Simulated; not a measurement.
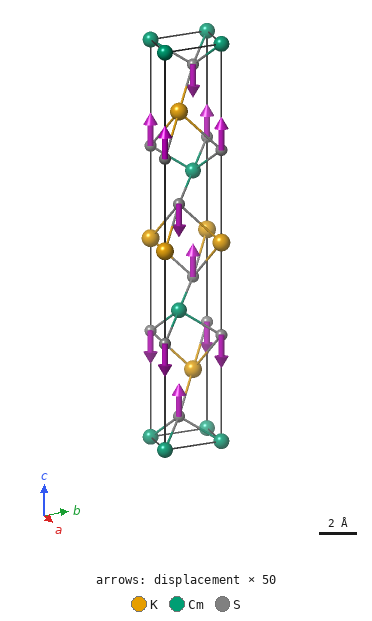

A relaxation of a crystal of KCmS$_{2}$ (built on the NaFeO2 type) (coarse preliminary run). The starting structure is drawn; purple arrows show the displacements (the part carried along by the change of the cell is left out), magnified 50 times.

Style: ball-and-stick. Shown: the conventional cell (3 times the calculation's cell), slightly off an axis. Lengths and directions refer to the drawn axes.

Case: volume 26.350 Å^3/atom.

Method: DFT PBEsol, scalar-relativistic, plane waves, PAW.

Input file:
```yaml
crystal:
  lattice:
    - [2.0378830745, 1.1765723414, 7.3265114636]
    - [-2.0378830745, 1.1765723414, 7.3265114636]
    - [0.0, -2.3531446834, 7.3265114635]
  atoms:
    - { symbol: K, position: [0.5, 0.5, 0.5] }
    - { symbol: Cm, position: [0.0, 0.0, 0.0], spin: 7.28 }
    - { symbol: S, position: [0.2670344752, 0.2670344752, 0.2670344752] }
    - { symbol: S, position: [0.7329655248, 0.7329655248, 0.7329655248] }
basis:
  ecutwfc: 420
  ecutrho_ratio: 4
kpoints:
  mp_grid: { grid: [6, 6, 6] }
hamiltonian:
  xc: pbesol
scf:
  occupations: { method: gaussian, width: 0.05 }
output:
  forces: true
  stress: true
  eigenvalues: true
  populations: true
magnetization:
  spin_polarized: true
relax:
  f_tol: 0.04
  max_steps: 40
  cell: { stress_tol: 0.4, fix: [volume] }
```

Launched with:
```bash
dft run input.yaml --threads 4 --pin off --max-ram 4096MiB --backend cpu --events-out ev --progress --plain --runs-dir out
```

Question: Atoms of which element are displaced furthest, and by how much?

Answer: Sulfur: up to 0.037 Å, against 0.000 Å for curium.

Question: What did the optimiser do to the structure, and how much energy did it gain?

Answer: Over 2 accepted moves (3 points after the start) the energy falls by 2.7 meV per atom. The largest force component goes from 0.28 to 0.00058 eV/Å. The pressure goes from 0.05 to −0.59 GPa. At 1 point the geometry stayed and the basis and grid were re-selected for the new cell (energy shift of less than 0.05 meV per atom at most each time). The largest moves relative to the cell, 0.037 Å, are those of S3 and S4. S3 goes along −c. Cm and K stay in place. The drawn cell changes at constant volume: a = b 4.076 → 4.086 Å (+0.3 %), c 21.980 → 21.867 Å (−0.5 %). Some distances before and after: K1–S3 3.226 → 3.197 Å, Cm2–S3 2.768 → 2.789 Å. The space group stays R-3m (No. 166). The run may lie on a higher electronic state than the lowest, so the end point isn't shown to be the ground-state structure. The run took 13 s on 4 threads of Arm Neoverse V1, on a shared host, peak memory 0.56 GiB.
